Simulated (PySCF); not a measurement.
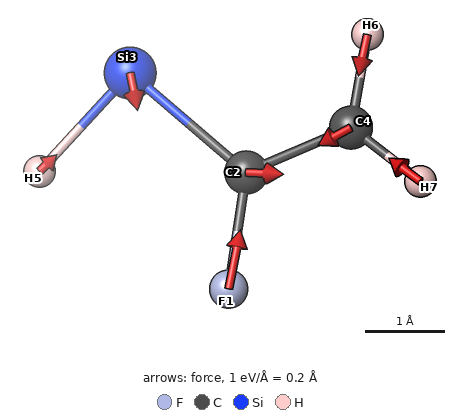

Starting geometry of C₂H₃FSi with the computed forces as red arrows. The picture is a ball-and-stick view, seen at a tilt.

It is one of the separated reactants of a reaction.

Theory: RKS PBE-D4/def2-SVP, density fitting (PySCF). 

Question: Is this structure relaxed? If not, where do the atoms go?

Answer: It isn't relaxed: the largest force vector, on F1, is 3.94 eV/Å. The final displacements follow the starting forces only in part (cosine between the two patterns 0.74). After 11 geometry steps the energy has fallen by 36.2 kcal/mol. The atom that moves furthest after the best rigid fit is H5 (0.29 Å). Largest moves by element: H 0.29 Å, Si 0.19 Å, F 0.18 Å, C 0.12 Å. Some distances before and after: C2–Si3 2.112 → 1.911 Å, Si3–H5 1.706 → 1.546 Å, F1–C2 1.512 → 1.355 Å, C2–C4 1.497 → 1.360 Å.

The PySCF run behind this (7 atoms in its input) took 50 s of wall time on 2 threads of Intel Xeon Platinum 8581C. The host was shared with other jobs, which can slow a run.
